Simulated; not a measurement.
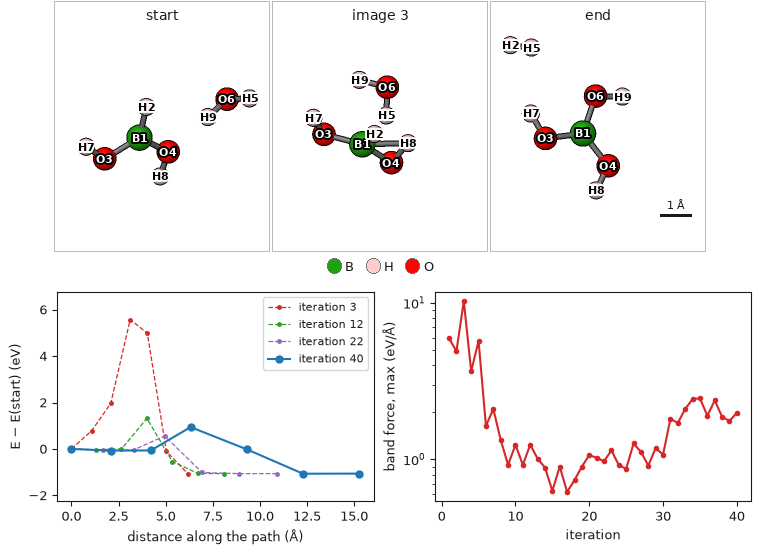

A nudged-elastic-band calculation for BH5O3. Images are numbered from 0 (start) to 6 (end). The plot follows the band through its iterations. The picture is a ball-and-stick view, seen at a tilt.

Method: RKS PBE0-D4/def2-SVP. Settings: 5 movable images; climbing image.

### Did the band converge, and can the barrier be trusted?

The result isn't final. The band hadn't converged when the run stopped after 40 iterations. The largest component of the band force went from 5.9 to 2 eV/Å. The barrier read from it is provisional: over the last two iterations the highest image moved from 0.75 eV to 0.94 eV. The largest force component is 0.29 eV/Å at the start and 0.52 eV/Å at the end; unless such forces sit on atoms held in place, that end is no minimum, and the barrier measured from it can be far off. The first iteration put the highest image at 9.79 eV. The energy climbs by 0.94 eV to image 3 and then falls by 2.00 eV, so the end point sits at −1.06 eV. Image 5 lies below both ends, at −1.07 eV, which may mean an intermediate minimum or an end that is no minimum.

Time and hardware: the run behind this (9 atoms in its input) lasted 3.4 min of wall time on 4 threads of Intel Xeon Platinum 8259CL. Launch command: `dft run in.yaml --threads 4 --pin off --events-out ev --progress --plain --max-ram 9574MiB`. The host was shared, and the program was a development build.
